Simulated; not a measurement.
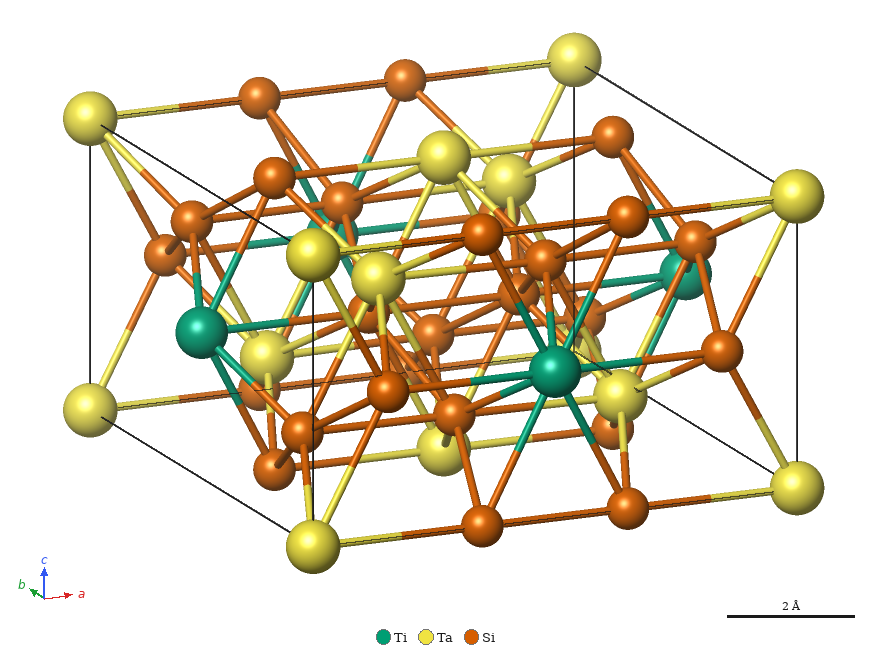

Ball-and-stick representation of a periodic structure, projected slightly off an axis. The parallelepiped is the conventional unit cell.

Ta$_{3}$TiSi$_{8}$, space group C222 (No. 21), a = 8.388 Å, b = 8.681 Å, c = 4.799 Å, α = 90.00°, β = 90.00°, γ = 90.00°. The model was built from a structure type filled with these elements by a generator (whether the compound takes this form wasn't checked). Earlier steps of the study may have refined or changed the cell and positions. It was run through an electronic-structure code as a DFT input.

This one geometry was computed with an electronic-structure code (DFT, plane waves, PAW) at three levels of theory: LDA, r2SCAN and PBE.

Which level gives the highest pressure at this volume, and what does that say about its equilibrium volume?

Answer. Highest: PBE (0.0 GPa), which points to the largest equilibrium volume. Lowest, with the smallest volume: LDA (-7.7 GPa). Levels within 0.5 GPa of each other can't be told apart.

How does the band gap change with the level of theory?

Answer. All levels give a metal.

Collect the results in a table.

Answer.
| level | cutoff (eV) | k-mesh of the run's cell | gap (eV) | pressure (GPa) |
| --- | --- | --- | --- | --- |
| LDA | 420 | 6×6×8 | metal | -7.7 |
| r2SCAN | 500 | 6×6×8 | metal | -3.0 |
| PBE | 420 | 6×6×8 | metal | 0.0 |

Gaps are taken on the k-mesh, the band path or extra points of each run.

Wall-clock times with 12 atoms in the input: PBE single point, 1.7 min; LDA single point, 1.9 min; r2SCAN single point, 3.3 min. They ran on 4 threads of Arm Neoverse V1. Launch command: `dft run input.yaml --threads 4 --pin off --max-ram 8192MiB --backend cpu --events-out ev --progress --plain --runs-dir out`. Each time covers all that its run computed. The hosts were shared, and the program was a development build.
